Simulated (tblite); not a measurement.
Saddle-point search of GeNH₂Cl₃

GeNH₂Cl₃ (Ge(NH2)Cl3), SMILES [NH2][Ge]([Cl])([Cl])[Cl], computed with GFN2-xTB saddle search (eigenvector following) and harmonic vibrations, gas phase (tblite 0.8.0).

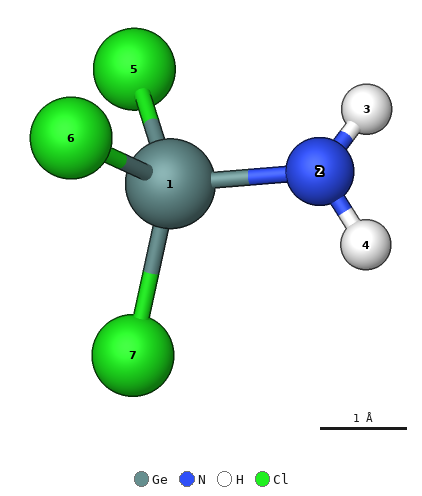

Figure 1. The input geometry (ball-and-stick view, seen at a tilt; atoms are numbered from 1 in the order of the input). Sticks mark near contacts. Bond lengths as drawn: Cl–Ge 2.11 to 2.12 Å, Ge–N 1.82 Å and H–N 1.01 Å.

## Input file
```
{"job": {"xc": "GFN2-xTB", "basis": "xTB", "kind": "saddle"}, "charge": 0, "multiplicity": 1}
Ge    -0.012960     0.026435    -0.621107
N     -0.078593     0.177047     1.193221
H      0.803481     0.239855     1.679201
H     -0.690030    -0.460647     1.681546
Cl     1.996419    -0.174627    -1.277419
Cl    -0.825521     1.808706    -1.397580
Cl    -1.192796    -1.616769    -1.257862
```

The first line tells a small driver script what to run in tblite; the rest is the geometry in Å.

Hardware: 1 CPU thread, shared host.

Command:
```bash
OMP_NUM_THREADS=1 python <driver script> task.json out
```

## Log
```
step      E/eV     max force
  0    -535.22303   0.0301
  1    -535.22322   0.0036
lowest wavenumbers (cm-1): -125.6 111.6 122.4 146.1 169.4 176.0
```

## Trajectory as extended XYZ (Å, eV, eV/Å), 2 frames, from step=0 to step=1
```
7
Properties=species:S:1:pos:R:3:forces:R:3 step=0 energy=-535.22303
Ge   -0.0130    0.0264   -0.6211    0.0080   0.0010  -0.0010
N    -0.0786    0.1770    1.1932   -0.0060  -0.0050   0.0170
H     0.8035    0.2399    1.6792    0.0100  -0.0020   0.0100
H    -0.6900   -0.4606    1.6815    0.0060  -0.0010   0.0040
Cl    1.9964   -0.1746   -1.2774   -0.0050   0.0020   0.0030
Cl   -0.8255    1.8087   -1.3976   -0.0040   0.0190  -0.0230
Cl   -1.1928   -1.6168   -1.2579   -0.0090  -0.0150  -0.0090
7
Properties=species:S:1:pos:R:3:forces:R:3 step=1 energy=-535.22322
Ge   -0.0156    0.0287   -0.6198    0.0000   0.0000   0.0000
N    -0.0763    0.1780    1.1965    0.0030   0.0000   0.0020
H     0.8092    0.2282    1.6789   -0.0030   0.0000  -0.0020
H    -0.6915   -0.4560    1.6850    0.0010   0.0000   0.0000
Cl    1.9945   -0.1695   -1.2730    0.0000   0.0000   0.0000
Cl   -0.8275    1.8084   -1.4077    0.0000   0.0000   0.0000
Cl   -1.1928   -1.6178   -1.2599    0.0000   0.0000   0.0000
```

## Summary

```json
{"quantity": "outcome", "value": "converged"}
{"quantity": "total energy", "value": "−535.2232 eV"}
{"quantity": "point group", "value": "Cs"}
{"quantity": "wall time", "value": "1.1 s"}
{"quantity": "peak memory", "value": "0.18 GiB"}
```

Hardware used: one thread of Arm Neoverse V1. The machine was shared with other jobs.
